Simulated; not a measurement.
# Pair distribution of amorphous Zn₀.₆₇Hg₀.₃₃Se₀.₆₃S₀.₃₇

Amorphous Zn₀.₆₇Hg₀.₃₃Se₀.₆₃S₀.₃₇ at 5.31 g/cm³. 60 atoms were held at 2500 K as a melt, then quenched to 500 K at 100 K/ps, with the Stillinger–Weber potential of Zhou and co-workers (2013). After that cell and atoms were relaxed with PBE, which took the density from 6.05 to 5.31 g/cm³. g(r) compares the number of pairs at each distance with that of a uniform spread of atoms, here smoothed by 0.09 Å. Other pairs aren't drawn.

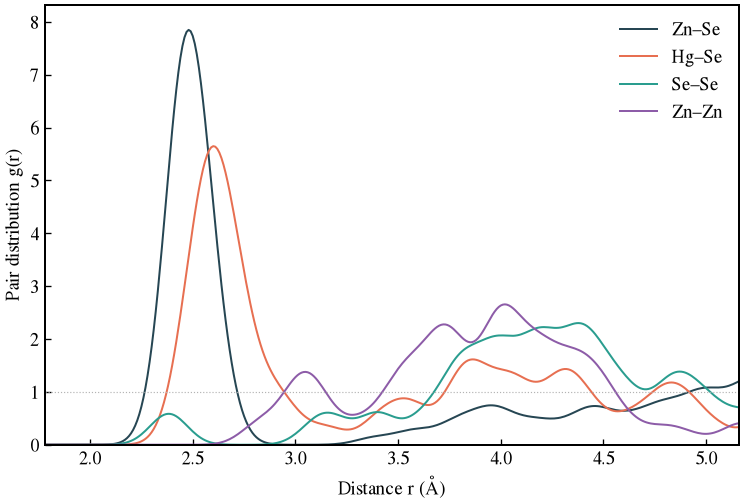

The Zn–Se bonds average 2.50 Å, with a spread of 0.07 Å, and no Zn–Se pair lies between 2.67 and 3.38 Å, so neighbours can be counted without a choice of cutoff: 2.00 for each Zn atom on average. Its S neighbours aren't counted here. The Hg–Se bonds average 2.68 Å, with a spread of 0.17 Å. Any cutoff between 3.16 and 3.38 Å counts the same neighbours: 2.20 for each Hg atom on average. Its S neighbours aren't counted here. Beyond 5.2 Å, half the width of the box, the cell's own copies would show.

Unless a measurement is named, the values are calculated.

Cost of the run (cell relaxation, PBE, Zn20Hg10Se19S11, 60 atoms, k-mesh 1×1×1, cutoff 420 eV): 23 min of wall time on 4 threads of Arm Neoverse V2, shared host.
